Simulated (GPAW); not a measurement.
# Where the electrons go in AlIr

AlIr, cubic, space group Pm3̄m (No. 221), with a = 3.022 Å. The map shows the electron density less that of free, spherical, neutral atoms set at the same places, in a plane through an Ir atom and its nearest Al neighbour. It comes from a PBE density from GPAW (a 450 eV cutoff and 8 × 8 × 8 k-points). The cell and the atoms were relaxed with PBE first. Orange marks more electrons than in the free atoms, purple fewer; grey discs hide the 0.65 Å about each nucleus in or near the plane.

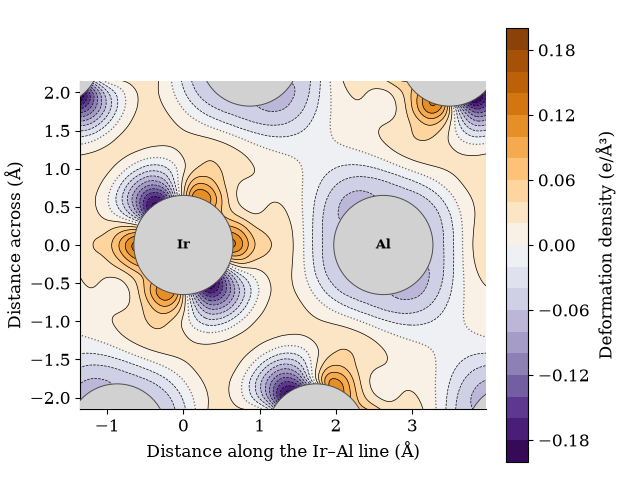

Ir and Al are 2.62 Å apart. Halfway between them the deformation density is 0.036 e/Å³. Counted over the region closer to an atom than to any other, the charges are Ir −0.12 e and Al +0.12 e (positive where electrons were lost). The structure is taken as given: this run doesn't tell whether it is the form that the compound takes at room conditions.

Values given without a source come from calculations.

Measured cost: 24 s on 1 thread of Intel Xeon at 2.80GHz (Skylake/Cascade Lake), shared host (GPAW, SCF and density, PBE, AlIr, 2 atoms, k-mesh 8×8×8, cutoff 450 eV).
